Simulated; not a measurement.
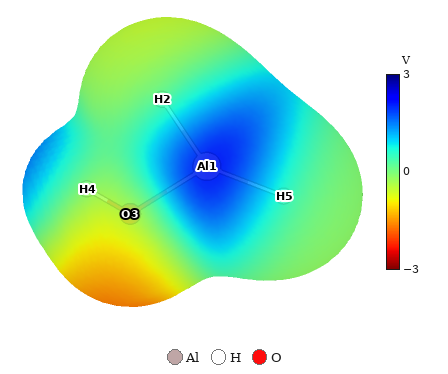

The picture shows: AlH₃O. The electrostatic potential painted on the density surface at 0.001 e/bohr³, seen across its widest extent; red is negative and blue positive.

Not at a stationary point (largest force 1.8 eV/Å).

Computed with an electronic-structure code, RKS B3LYP-D4/def2-SVP.

```yaml
atoms:
  - { symbol: Al, position_ang: [0.1559, -0.0455, 0.1880] }
  - { symbol: H, position_ang: [0.6542, -0.1210, 1.6486] }
  - { symbol: O, position_ang: [1.7653, -0.4324, -0.3151] }
  - { symbol: H, position_ang: [2.4412, -0.5354, 0.3605] }
  - { symbol: H, position_ang: [-1.1010, 0.1823, -0.7346] }
```

**Which sites attract a positive test charge, and which a negative one?**

A positive charge is drawn to the negative regions and a negative charge to the positive ones. The most negative region (about −1.6 V, or −37 kcal/mol for a unit charge) lies over O3, the most positive (about +2.0 V, or +46 kcal/mol for a unit charge) over Al1. O3 is a likely acceptor of a hydrogen bond.

Run time: the B3LYP-D4/def2-SVP relaxation behind this (5 atoms in its input) took 13 s on one thread of Arm Neoverse N1, with a peak memory of 0.1 GiB. The host was shared with other jobs. The program was a development build.
